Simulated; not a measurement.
## CH₂NO (charge −1): single-point calculation

The run: single-point calculation of CH₂NO, charge −1. Method and program: BLYP/STO-3G, RKS.

The geometry is that of the parent species in another charge or spin state. The geometry comes from this level: GFN2-xTB.

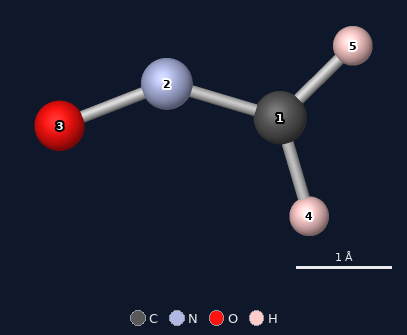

The input geometry (ball-and-stick view, seen on its broad side; atoms are numbered from 1 in the order of the input).

The input
```yaml
crystal:
  periodic: [false, false, false]
  atoms:
    - symbol: C
      position_ang: [-0.360350, 0.293030, -0.157290]
    - symbol: N
      position_ang: [0.651970, -0.149800, 0.425370]
    - symbol: O
      position_ang: [1.319840, -1.154690, 0.548480]
    - symbol: H
      position_ang: [-0.973290, -0.307680, -0.826120]
    - symbol: H
      position_ang: [-0.638170, 1.319140, 0.009570]
basis:
  gaussian: {orbitals: STO-3G}
total_charge: -1
hamiltonian: {xc: {name: BLYP}}
accuracy: high
```

Machine: 1 thread of Arm Neoverse V2, 24 GiB of memory available, shared host.

Command:
```bash
dft run in.yaml --threads 1 --pin off --max-ram 2610MiB --events-out events.jsonl --progress --plain --runs-dir runs
```

Log
```
Functional definition: BLYP
  name "BLYP"
  parameter beta = 0.0042
  parameter a = 0.04918
  parameter b = 0.132
  parameter c = 0.2533
  parameter d = 0.349
  exchange = b88_x(beta = beta)
  correlation = lyp_c(a = a, b = b, c = c, d = d)
296 factors; integrals over basis functions are off by at most 2.3e-8 eV
mean field evaluation 1: about -4534.7927 eV, gradient 1.6e1 eV
mean field evaluation 2: about -4534.0731 eV, gradient 2.3e1 eV
mean field evaluation 4: about -4535.5066 eV, gradient 3.8e0 eV
mean field evaluation 8: about -4535.4993 eV, gradient 1.4e-2 eV
mean field evaluation 16: about -4535.4993 eV, gradient 2.5e-7 eV
mean field -4535.49929457 eV, -166.6765248035 hartree, gradient 2.4e-8 eV, S^2 0.000000; 0 other end points of the search recorded, 0 dependent functions left out
reference -4535.49932399 eV, -166.6765258848 hartree; 12, 12 occupied and 5, 5 virtual orbitals, 296 factors
Total energy: -4535.49932399 eV, -166.6765258848 hartree
```

Results in brief

| quantity | value |
| --- | --- |
| outcome | converged |
| total energy | −166.676526 hartree |
| basis functions | 17 |
| SCF solution under orbital rotations | stable |
| wall time | 0.72 s |
| peak memory | 0.089 GiB |
